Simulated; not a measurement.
Single-point calculation, with input and output: Ca4Sc

Ca4Sc (slab, 5 atoms in the cell), computed with DFT, PBEsol, all-electron LAPW, no spin polarisation.

Figures and captions count atoms from 1; the log counts them from 0 in places.

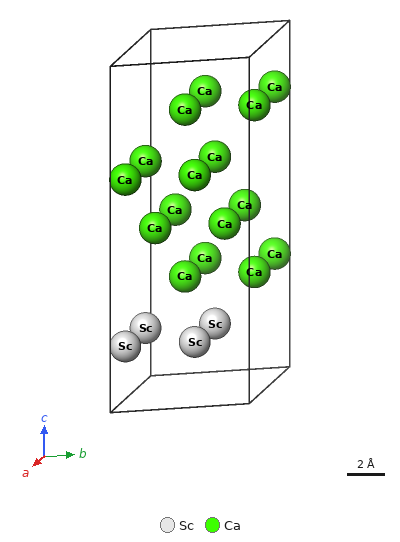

*The input geometry (spheres-only view of the 2 × 2 repeat of the cell, with the vacuum cut short, seen slightly off an axis).*

## Key numbers

| quantity | value |
| --- | --- |
| outcome | converged |
| electrons in bands (core shells apart) | 51 |
| free energy | −94734.5808 eV |
| Fermi energy | 1.015 eV |
| largest force (length of the vector) | 0.498 eV/Å |
| hardware | 2 threads of Arm Neoverse V1, 24 GiB of memory available, shared host |
| wall time | 44 s (CPU time 86 s) |
| peak memory | 0.41 GiB |

## Remarks

Settings chosen away from the usual ones: scf.mixing.preconditioner = "local_kerker".

## The input
```yaml
crystal:
  lattice:
    - [3.85795988, 0.0, 0.0]
    - [-1.92897994, 3.3410912629, 0.0]
    - [0.0, 0.0, 32.6]
  atoms:
    - { symbol: Sc, position: [0.8333333333, 0.1666666667, 0.3092479501] }
    - { symbol: Ca, position: [0.1666666667, 0.8333333333, 0.4034120216] }
    - { symbol: Ca, position: [0.5, 0.5, 0.499999938] }
    - { symbol: Ca, position: [0.8333333333, 0.1666666667, 0.5965879476] }
    - { symbol: Ca, position: [0.1666666667, 0.8333333333, 0.6907521427] }
kpoints:
  mp_grid: { grid: [11, 11, 1] }
scf:
  occupations: { method: fermi_dirac, width: 0.1 }
  mixing: { preconditioner: local_kerker }
hamiltonian:
  xc: pbesol
  pseudopotentials: { kind: all_electron, lapw: { basis_error: 0.001 } }
output:
  forces: true
  stress: true
  eigenvalues: true
efield:
  axis: 3
  amplitude: 0
  dipole_correction: true
```

Run as:
```bash
dft run input.yaml --threads 2 --pin off --max-ram 5120MiB --backend cpu --events-out ev --progress --plain --runs-dir out
```

## Log
```
LAPW: plane waves up to 5.352 Å⁻¹, error target 1.0e-3 eV per atom; small_component_spin mean_spin; Ca in spheres of 1.864 Å, 10 of its electrons in bands, Dirac shells []; Sc in spheres of 1.929 Å, 11 of its electrons in bands, Dirac shells [] (how accurate: hamiltonian.pseudopotentials.lapw.basis_error, Limitations)
Engine: dft, aarch64-unknown-linux-gnu
Pseudopotentials: kind: all_electron
Pseudopotential: Sc, LAPW, valence charge 11, lapw/all_electron/scalar/gaussian/Sc, Koelling and Harmon's equation, gaussian nucleus
Pseudopotential: Ca, LAPW, valence charge 10, lapw/all_electron/scalar/gaussian/Ca, Koelling and Harmon's equation, gaussian nucleus
Functional definition: PBEsol
  exchange = pbesol_x
  correlation = pbesol_c
Crystal: 5 atoms, lattice volume = 420.207 Å³
Basis set: ecut = 109.12076454607444 eV, 1117 PW (Γ), exchange–correlation at level 2
Bands: 31, of which v1, the nominal top of the filled ones, is band 26 counted from 1 (25 counted from 0)
Symmetry: 6 space group operations
Space group: P3m1 (ITA 156), of the structure as read, at distance tolerance 7.5e-5 Å
k-points: 16 of 121 (time reversal used)
Non-local potential: Sc, projectors of the file, none
Non-local potential: Ca, projectors of the file, none
Initial density: superposition of atomic densities (neutral atoms: chi_scale 0, normalization atom)
Initial wavefunctions: plane waves of lowest kinetic energy (no species holds an atomic orbital)
Functional: x = pbesol(κ = 0.804, μ = 0.12345679012345678), c = pbesol(β = 0.046)
iter 1 solved again at ethr=4.45e-2 eV; its pass at ethr=1.00e-1 eV (dr2=2.27e1 eV) is discarded
SCF iter   1: F=—  HF=-94735.610319 eV  |F-HF|=—  |Δ(HF+E_count)|=         —  Δρ=1.05e-2  dr2=2.29e1  ethr=4.45e-2  p=0.000 e·Å  D=4.89e-7 V/Å  ΔV_dip=-0.00 eV  dr2_dipole=2.03e0  V_vac-E_F(+/−)=5.23/5.23 eV  ⟨swp⟩=2.0  Hψ=6849  notcnv=0
efield: sawtooth ramp at fractional position 0.9500 (placed from the atoms, in the widest stretch of the axis that holds none; the zero of the levels goes with the place), width 0.1000; the density the first Hamiltonian is built on has a dipole p = 0.000 e·Å; the dipole correction subtracts the counter field D = 2.52e-7 V/Å, which shifts the + side's vacuum level by -0.00 eV against the − side's; the planar-averaged density in the ramp window peaks in size at 2.2e-7 e/Å³
automatic band count: the SCF goes on with 36 bands, as 31 were too few: the levels above may hold too much charge
SCF iter   2: F=—  HF=-94821.765622 eV  |F-HF|=—  |Δ(HF+E_count)|=    8.62e1  Δρ=7.23e-2  dr2=1.59e3  ethr=4.45e-2  p=-1.533 e·Å  D=-6.60e-1 V/Å  ΔV_dip=21.52 eV  dr2_dipole=9.35e2  V_vac-E_F(+/−)=23.62/2.21 eV  ⟨swp⟩=10.6  Hψ=2954  notcnv=0  κ⁻¹=1.0e0(r=1)
SCF iter   3: F=—  HF=-94792.780895 eV  |F-HF|=—  |Δ(HF+E_count)|=    2.90e1  Δρ=6.45e-2  dr2=1.98e3  ethr=4.45e-2  p=0.876 e·Å  D=3.77e-1 V/Å  ΔV_dip=-12.29 eV  dr2_dipole=1.54e3  V_vac-E_F(+/−)=-1.32/10.98 eV  ⟨swp⟩=10.3  Hψ=3239  notcnv=0  defer=26  κ⁻¹=4.1e-2(r=2)
SCF iter   4: F=—  HF=-94736.573924 eV  |F-HF|=—  |Δ(HF+E_count)|=    5.62e1  Δρ=1.60e-2  dr2=1.44e2  ethr=4.45e-2  p=-0.303 e·Å  D=-1.31e-1 V/Å  ΔV_dip=4.26 eV  dr2_dipole=1.07e2  V_vac-E_F(+/−)=6.61/2.36 eV  ⟨swp⟩=6.1  Hψ=2588  notcnv=0  κ⁻¹=2.9e-4(r=3)
SCF iter   5: F=—  HF=-94735.092329 eV  |F-HF|=—  |Δ(HF+E_count)|=    1.48e0  Δρ=8.66e-3  dr2=2.91e1  ethr=4.45e-2  p=-0.188 e·Å  D=-8.08e-2 V/Å  ΔV_dip=2.63 eV  dr2_dipole=2.15e1  V_vac-E_F(+/−)=6.66/4.04 eV  ⟨swp⟩=2.4  Hψ=1679  notcnv=0  κ⁻¹=1.0e-5(r=4)
SCF iter   6: F=—  HF=-94735.189970 eV  |F-HF|=—  |Δ(HF+E_count)|=   9.76e-2  Δρ=1.02e-2  dr2=4.13e1  ethr=4.45e-2  p=-0.187 e·Å  D=-8.07e-2 V/Å  ΔV_dip=2.63 eV  dr2_dipole=2.98e1  V_vac-E_F(+/−)=6.71/4.09 eV  ⟨swp⟩=2.0  Hψ=1639  notcnv=0  κ⁻¹=4.1e-7(r=5)
SCF iter   7: F=—  HF=-94736.590156 eV  |F-HF|=—  |Δ(HF+E_count)|=    1.40e0  Δρ=1.99e-2  dr2=1.87e2  ethr=4.45e-2  p=-0.328 e·Å  D=-1.41e-1 V/Å  ΔV_dip=4.61 eV  dr2_dipole=1.29e2  V_vac-E_F(+/−)=7.62/3.05 eV  ⟨swp⟩=2.1  Hψ=1662  notcnv=0  κ⁻¹=4.1e-7(r=6)
SCF iter   8: F=—  HF=-94735.928456 eV  |F-HF|=—  |Δ(HF+E_count)|=   6.62e-1  Δρ=1.72e-2  dr2=1.36e2  ethr=4.45e-2  p=-0.264 e·Å  D=-1.14e-1 V/Å  ΔV_dip=3.70 eV  dr2_dipole=9.12e1  V_vac-E_F(+/−)=6.77/3.10 eV  ⟨swp⟩=2.0  Hψ=1650  notcnv=0  κ⁻¹=3.3e-7(r=7)
SCF iter   9: F=—  HF=-94735.308045 eV  |F-HF|=—  |Δ(HF+E_count)|=   6.20e-1  Δρ=1.31e-2  dr2=7.55e1  ethr=4.45e-2  p=-0.177 e·Å  D=-7.63e-2 V/Å  ΔV_dip=2.49 eV  dr2_dipole=4.55e1  V_vac-E_F(+/−)=5.32/2.88 eV  ⟨swp⟩=2.1  Hψ=1659  notcnv=0  κ⁻¹=1.0e-7(r=8)
SCF iter  10: F=—  HF=-94735.184261 eV  |F-HF|=—  |Δ(HF+E_count)|=   1.24e-1  Δρ=1.16e-2  dr2=5.71e1  ethr=4.45e-2  p=-0.218 e·Å  D=-9.38e-2 V/Å  ΔV_dip=3.06 eV  dr2_dipole=3.52e1  V_vac-E_F(+/−)=5.98/2.97 eV  ⟨swp⟩=2.0  Hψ=1621  notcnv=0  κ⁻¹=3.9e-8(r=8)
SCF iter  11: F=—  HF=-94735.809794 eV  |F-HF|=—  |Δ(HF+E_count)|=   6.26e-1  Δρ=1.40e-2  dr2=8.48e1  ethr=4.45e-2  p=-0.495 e·Å  D=-2.13e-1 V/Å  ΔV_dip=6.95 eV  dr2_dipole=6.10e1  V_vac-E_F(+/−)=9.59/2.74 eV  ⟨swp⟩=2.0  Hψ=1663  notcnv=0  κ⁻¹=9.2e-8(r=8)
SCF iter  12: F=—  HF=-94735.098151 eV  |F-HF|=—  |Δ(HF+E_count)|=   7.12e-1  Δρ=9.79e-3  dr2=4.75e1  ethr=4.45e-2  p=0.233 e·Å  D=1.00e-1 V/Å  ΔV_dip=-3.27 eV  dr2_dipole=3.41e1  V_vac-E_F(+/−)=1.07/4.32 eV  ⟨swp⟩=2.4  Hψ=1832  notcnv=0  κ⁻¹=8.7e-7(r=8)
SCF iter  13: F=—  HF=-94735.306445 eV  |F-HF|=—  |Δ(HF+E_count)|=   2.08e-1  Δρ=9.17e-3  dr2=3.98e1  ethr=4.45e-2  p=-0.132 e·Å  D=-5.70e-2 V/Å  ΔV_dip=1.86 eV  dr2_dipole=3.18e1  V_vac-E_F(+/−)=5.62/3.74 eV  ⟨swp⟩=2.2  Hψ=1845  notcnv=0  κ⁻¹=7.2e-7(r=8)
SCF iter  14: F=—  HF=-94734.682608 eV  |F-HF|=—  |Δ(HF+E_count)|=   6.24e-1  Δρ=3.71e-3  dr2=6.36e0  ethr=4.45e-2  p=-0.027 e·Å  D=-1.17e-2 V/Å  ΔV_dip=0.38 eV  dr2_dipole=5.18e0  V_vac-E_F(+/−)=3.80/3.41 eV  ⟨swp⟩=2.0  Hψ=1663  notcnv=0  κ⁻¹=6.1e-7(r=8)
iter 15 solved again at ethr=3.94e-4 eV; its pass at ethr=1.25e-2 eV (dr2=2.01e-1 eV) is discarded
SCF iter  15: F=—  HF=-94734.582156 eV  |F-HF|=—  |Δ(HF+E_count)|=   1.00e-1  Δρ=7.65e-4  dr2=2.00e-1  ethr=3.94e-4  p=0.019 e·Å  D=8.09e-3 V/Å  ΔV_dip=-0.26 eV  dr2_dipole=1.54e-1  V_vac-E_F(+/−)=2.94/3.21 eV  ⟨swp⟩=2.4  Hψ=3000  notcnv=0  κ⁻¹=2.0e-6(r=8)
SCF iter  16: F=—  HF=-94734.581586 eV  |F-HF|=—  |Δ(HF+E_count)|=         —  Δρ=5.06e-4  dr2=9.64e-2  ethr=3.92e-4  p=0.023 e·Å  D=9.83e-3 V/Å  ΔV_dip=-0.32 eV  dr2_dipole=6.57e-2  V_vac-E_F(+/−)=2.92/3.24 eV  ⟨swp⟩=2.1  Hψ=1914  notcnv=0  κ⁻¹=2.0e-6(r=8)
the basis was enlarged: its passes take 549.5 KiB over the memory plan, 2 of 2 planned eigensolver slots
SCF iter  17: F=—  HF=-94734.580707 eV  |F-HF|=—  |Δ(HF+E_count)|=   8.78e-4  Δρ=1.61e-4  dr2=1.38e-3  ethr=1.89e-4  p=0.022 e·Å  D=9.45e-3 V/Å  ΔV_dip=-0.31 eV  dr2_dipole=3.97e-4  V_vac-E_F(+/−)=2.97/3.27 eV  ⟨swp⟩=2.0  Hψ=1908  notcnv=0  κ⁻¹=3.5e-7(r=8)
SCF iter  18: F=—  HF=-94734.580784 eV  |F-HF|=—  |Δ(HF+E_count)|=   7.69e-5  Δρ=8.81e-5  dr2=2.22e-3  ethr=2.70e-6  p=0.021 e·Å  D=9.11e-3 V/Å  ΔV_dip=-0.30 eV  dr2_dipole=1.41e-3  V_vac-E_F(+/−)=3.00/3.30 eV  ⟨swp⟩=3.7  Hψ=1976  notcnv=0  κ⁻¹=7.7e-8(r=8)
SCF iter  19: F=—  HF=-94734.580770 eV  |F-HF|=—  |Δ(HF+E_count)|=   1.44e-5  Δρ=3.98e-5  dr2=1.13e-4  ethr=2.70e-6  p=0.021 e·Å  D=9.17e-3 V/Å  ΔV_dip=-0.30 eV  dr2_dipole=6.71e-6  V_vac-E_F(+/−)=3.02/3.32 eV  ⟨swp⟩=2.1  Hψ=1910  notcnv=0  κ⁻¹=3.6e-8(r=8)
SCF iter  20: F=—  HF=-94734.580791 eV  |F-HF|=—  |Δ(HF+E_count)|=   2.07e-5  Δρ=4.85e-5  dr2=1.09e-3  ethr=2.21e-7  p=0.021 e·Å  D=8.97e-3 V/Å  ΔV_dip=-0.29 eV  dr2_dipole=9.38e-4  V_vac-E_F(+/−)=3.05/3.34 eV  ⟨swp⟩=3.6  Hψ=2108  notcnv=0  κ⁻¹=1.0e-8(r=8)
SCF iter  21: F=—  HF=-94734.580778 eV  |F-HF|=—  |Δ(HF+E_count)|=   1.23e-5  Δρ=3.09e-5  dr2=5.05e-4  ethr=2.21e-7  p=0.022 e·Å  D=9.52e-3 V/Å  ΔV_dip=-0.31 eV  dr2_dipole=3.56e-4  V_vac-E_F(+/−)=3.03/3.34 eV  ⟨swp⟩=3.0  Hψ=1942  notcnv=0  κ⁻¹=1.2e-8(r=8)
SCF iter  22: F=—  HF=-94734.580775 eV  |F-HF|=—  |Δ(HF+E_count)|=   3.32e-6  Δρ=9.11e-6  dr2=5.48e-6  ethr=2.21e-7  p=0.022 e·Å  D=9.50e-3 V/Å  ΔV_dip=-0.31 eV  dr2_dipole=1.42e-6  V_vac-E_F(+/−)=3.03/3.34 eV  ⟨swp⟩=2.2  Hψ=1911  notcnv=0  κ⁻¹=5.7e-8(r=8)
SCF iter  23: F=—  HF=-94734.580775 eV  |F-HF|=—  |Δ(HF+E_count)|=   5.98e-7  Δρ=6.10e-6  dr2=3.75e-6  ethr=1.07e-8  p=0.022 e·Å  D=9.56e-3 V/Å  ΔV_dip=-0.31 eV  dr2_dipole=7.38e-8  V_vac-E_F(+/−)=3.03/3.34 eV  ⟨swp⟩=2.7  Hψ=1930  notcnv=0  κ⁻¹=3.1e-8(r=8)
SCF iter  24: F=—  HF=-94734.580775 eV  |F-HF|=—  |Δ(HF+E_count)|=   3.79e-7  Δρ=4.17e-6  dr2=3.16e-6  ethr=7.35e-9  p=0.022 e·Å  D=9.54e-3 V/Å  ΔV_dip=-0.31 eV  dr2_dipole=2.45e-6  V_vac-E_F(+/−)=3.03/3.34 eV  ⟨swp⟩=2.1  Hψ=1912  notcnv=0  κ⁻¹=4.9e-7(r=8)
SCF iter  25: F=—  HF=-94734.580775 eV  |F-HF|=—  |Δ(HF+E_count)|=   2.60e-7  Δρ=1.29e-6  dr2=3.54e-7  ethr=6.21e-9  p=0.022 e·Å  D=9.50e-3 V/Å  ΔV_dip=-0.31 eV  dr2_dipole=1.97e-7  V_vac-E_F(+/−)=3.03/3.34 eV  ⟨swp⟩=2.3  Hψ=1915  notcnv=0  κ⁻¹=1.3e-6(r=8)
SCF iter  26: F=—  HF=-94734.580775 eV  |F-HF|=—  |Δ(HF+E_count)|=   5.78e-8  Δρ=1.14e-6  dr2=5.85e-7  ethr=6.93e-10  p=0.022 e·Å  D=9.49e-3 V/Å  ΔV_dip=-0.31 eV  dr2_dipole=4.10e-7  V_vac-E_F(+/−)=3.03/3.34 eV  ⟨swp⟩=2.8  Hψ=1938  notcnv=0  κ⁻¹=4.1e-7(r=8)
SCF iter  27: F=—  HF=-94734.580775 eV  |F-HF|=—  |Δ(HF+E_count)|=   4.16e-9  Δρ=8.60e-7  dr2=3.66e-7  ethr=6.93e-10  p=0.022 e·Å  D=9.48e-3 V/Å  ΔV_dip=-0.31 eV  dr2_dipole=2.58e-7  V_vac-E_F(+/−)=3.03/3.34 eV  ⟨swp⟩=2.2  Hψ=1911  notcnv=0  κ⁻¹=5.2e-8(r=8)
SCF iter  28: F=-94734.580775 eV  HF=-94734.580775 eV  |F-HF|=1.26e-7  |Δ(HF+E_count)|=  8.88e-10  Δρ=3.82e-7  dr2=7.51e-8  ethr=6.93e-10  p=0.022 e·Å  D=9.48e-3 V/Å  ΔV_dip=-0.31 eV  dr2_dipole=5.24e-8  V_vac-E_F(+/−)=3.03/3.34 eV  ⟨swp⟩=2.1  Hψ=1911  notcnv=0
SCF 1 converged in 28 iterations: F = -94734.580775 eV  dr2 = 7.51e-8
```

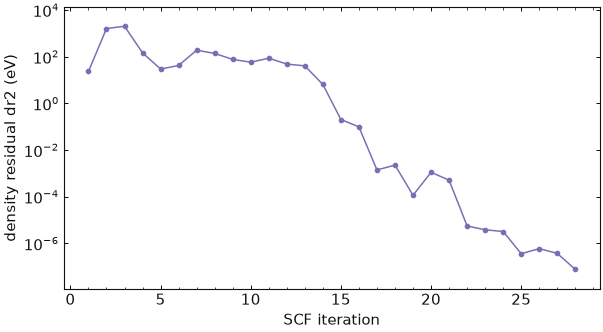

*Convergence of the self-consistent field: density residual dr2 against the SCF iteration.*

The residual falls unevenly and jumps up by a factor of two or more 3 times on the way down.

```
the search or the solves at the SCF's close seem to have found levels that the self-consistency loop had missed (the run counts 1). By its estimate they hold 9.35e-10 electrons. The energies and the density leave them out; if the run goes on with those levels, later outputs use occupations computed again with them
SCF converged after 28 iterations
Stability not checked: this state was not tested for a lower state beside it, because the mixer in use, unlike msr1, does not test its closes by its own steps (another_mixer; see scf.mixing.algorithm and scf.lower_state_search)
Free energy (F): -94734.580775 eV
Harris-Foulkes:  -94734.580775 eV  (|F-HF|=1.26e-7)
Internal energy: -94734.262528 eV  (E = F + TS)
E sigma→0 (E₀):  -94734.421652 eV
Entropy (-TS):   -0.318247 eV (-63.649 meV/atom)
Fermi energy:    1.014561 eV
Dipole field:    D = 0.009485 V/Å  (p = 0.022026 e·Å, saw-weighted, corrected)
Work function:   Φ+ = 3.0335 eV   Φ− = 3.3427 eV
Levels:          The Fermi level and band energies are counted from a zero that moves with the ramp; work functions are not
--- Per-component energies (eV) ---
  E_band       = -1122.449416
  E_kinetic    = 95471.276526
  E_xc         = -4872.396222
  E_efield     = 0.000100  (sawtooth field / dipole correction)
  E_electrostatic = -185333.142932  (all electrons and nuclei)
  E_smearing   = -0.318247  (= −TS)
  E_closure    = 0.000000  (closes the sum)
  E_atoms      = -94723.185580  (free atoms, spherical and without spin; not in F)
  Σ components = -94734.580775   (vs F -94734.580775, Δ=0.00e0)
  Basis errors (estimates in eV, not in F): energy 1.4e-4 per atom: plane waves 1.0e-4 (5.7e-5 summed), levels above the bands 3.1e-10, relativity 2.5e-9, radial functions 4.0e-5, core shells 5.6e-10; eigenvalues (radial functions only) 9.9e-7; not estimated: angular momenta, meshes, grids; target (lapw.basis_error) 1.0e-3; muffin-tin radii Ca 1.864 Å, Sc 1.929 Å
--- Forces (eV/Å), atoms counted from 1 ---
  atom   1  Sc     0.00000000     0.00000000     0.46653306
  atom   2  Ca    -0.00000000    -0.00000000    -0.49762002
  atom   3  Ca     0.00000000    -0.00000000     0.02675016
  atom   4  Ca    -0.00000000     0.00000000    -0.00202969
  atom   5  Ca     0.00000000    -0.00000000     0.00598034
  max |Σ_I F_I| component: 3.86e-4 eV/Å
--- Stress (GPa, compression-positive) ---
       -1.083863       0.000000      -0.000000
        0.000000      -1.083863      -0.000000
       -0.000000      -0.000000      -0.496398
  P = ⅓ Tr σ = -0.8880 GPa (-8.880 kbar)
--- Band table (eV; the first three rows and the last of 16) ---
  k-point 0: bands = ["-49.6215", "-41.1184", "-40.7587", "-40.6984", "-40.6274", "-28.3994", "-28.2112", "-28.2112", "-22.2420", "-22.0906", "-22.0906", "-21.8648", "-21.7625", "-21.7625", "-21.7606", "-21.7025", "-21.7025", "-21.6740", "-21.6370", "-21.6370", "-2.9799", "-2.6399", "-2.0742", "-1.2736", "-0.4556", "0.9887", "1.2776", "1.4538", "1.8404", "1.8404", "2.0524", "2.3202", "2.3202", "2.7312", "3.1965", "3.1965"]
  k-point 1: bands = ["-49.6212", "-41.1175", "-40.7578", "-40.6976", "-40.6265", "-28.3989", "-28.2150", "-28.2121", "-22.2405", "-22.1005", "-22.0929", "-21.8622", "-21.7759", "-21.7650", "-21.7569", "-21.7122", "-21.7048", "-21.6731", "-21.6466", "-21.6393", "-2.8515", "-2.5148", "-1.9525", "-1.1558", "-0.3381", "1.0004", "1.2943", "1.4854", "1.7658", "1.9067", "2.0444", "2.3034", "2.3519", "2.7310", "3.0331", "3.1783"]
  k-point 2: bands = ["-49.6204", "-41.1152", "-40.7554", "-40.6953", "-40.6242", "-28.3977", "-28.2252", "-28.2147", "-22.2365", "-22.1268", "-22.0992", "-21.8557", "-21.8035", "-21.7715", "-21.7557", "-21.7372", "-21.7109", "-21.6739", "-21.6693", "-21.6455", "-2.4759", "-2.1499", "-1.5992", "-0.8182", "-0.0100", "1.0271", "1.3191", "1.5685", "1.5939", "2.0505", "2.0931", "2.2589", "2.3874", "2.5961", "2.6710", "2.8579"]
  k-point 15: bands = ["-49.6172", "-41.1062", "-40.7460", "-40.6864", "-40.6152", "-28.3930", "-28.2491", "-28.2399", "-22.2209", "-22.1871", "-22.1633", "-21.8647", "-21.8405", "-21.8351", "-21.7903", "-21.7708", "-21.7548", "-21.7295", "-21.7074", "-21.6632", "0.5918", "0.6193", "0.7128", "0.7987", "0.9417", "1.0516", "1.2008", "1.2717", "1.3318", "1.4562", "1.6431", "1.6582", "1.7884", "2.0492", "2.1142", "2.4701"]
```

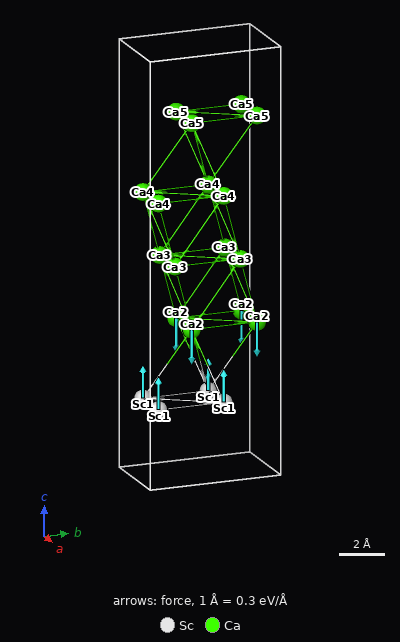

*Forces on the atoms as teal arrows (ball-and-stick view of the 2 × 2 repeat of the cell, with the vacuum cut short, seen slightly off an axis; atoms are numbered from 1 in the order of the input); the smallest are left out.*

The largest act on Ca2 (0.50 eV/Å); Sc1 (0.47 eV/Å). The geometry is not a stationary point of this energy.
